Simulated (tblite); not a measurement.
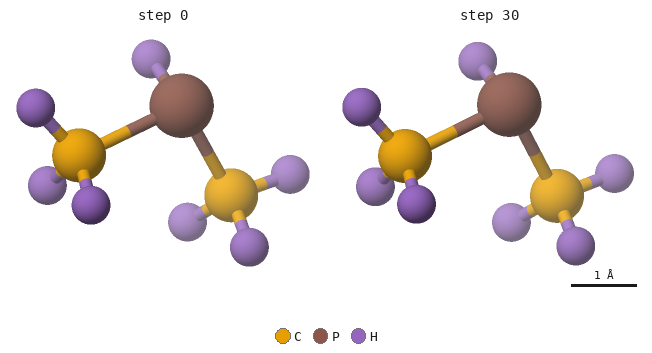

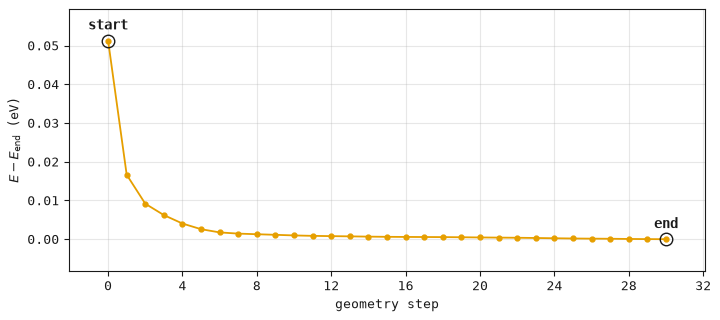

First and last geometry of a relaxation of C2H7P, with the history of the run. A ball-and-stick model, seen at a tilt.

These are results of GFN2-xTB geometry optimisation, gas phase in tblite 0.8.0, not measurements. 

Read the history and describe the run.

Answer. It converged. The atom that moves furthest after the best rigid fit is the P atom (0.056 Å). Largest moves by element: P 0.056 Å, H 0.051 Å, C 0.018 Å. Near-neighbour distances that change, for instance: C–P 1.815 → 1.853 Å, H–P 1.414 → 1.403 Å, C–H 1.097 → 1.089 Å. Bond angles that change, for instance: C–P–H 98.5° → 95.4°, C–P–H 98.2° → 95.4°, C–P–C 100.4° → 98.1°. The energy falls by 0.051 eV in 30 geometry steps.
